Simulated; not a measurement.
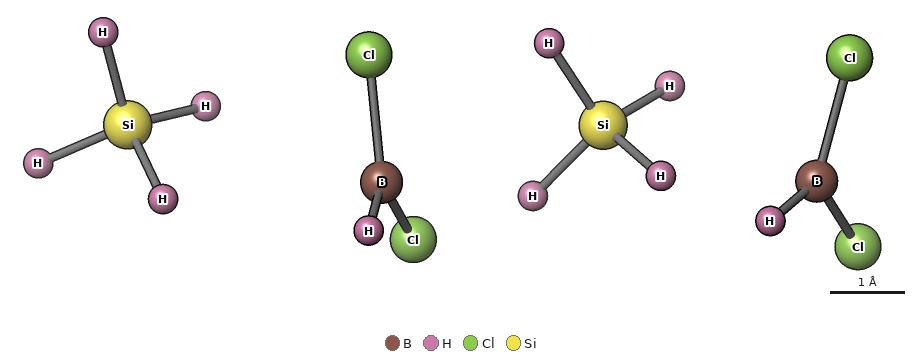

Two geometries of BSiH₅Cl₂, drawn at one scale. One is the start of a relaxation, the other its converged end. A ball-and-stick model, seen at a tilt.

The calculation used RKS B3LYP-D4/def2-SVP. (no spin polarisation; force threshold 0.03 eV/Å; at most 50 steps)

Question: Which geometry has the lower energy?

Answer: The left one is the relaxed one. The run was meant to prepare an end point of a later path (reaction) calculation, from a guessed geometry; whether the relaxed structure still is that end point isn't judged here. The largest move after the best rigid fit is that of an H atom, 0.87 Å. Largest moves by element: H 0.87 Å, B 0.38 Å, Cl 0.29 Å, Si 0.24 Å. Some distances before and after: H–Si 1.449 → 1.491 Å, B–H 1.169 → 1.197 Å, B–Cl 1.753 → 1.746 Å. The energy falls by 15.9 kJ/mol in 14 accepted moves (19 points after the start). The largest force component goes from 0.95 to 0.004 eV/Å. The line search rejected the trial steps at points 2, 9, 10, 11, 18 of the run, counted from 0. The forces were under the threshold at step 8 (counted from 0), but the run went on from there. Cost: 39 s on 2 threads of AMD EPYC 7R43 64-Core Processor (Zen 3), with other jobs on the host, peak memory 0.2 GiB.
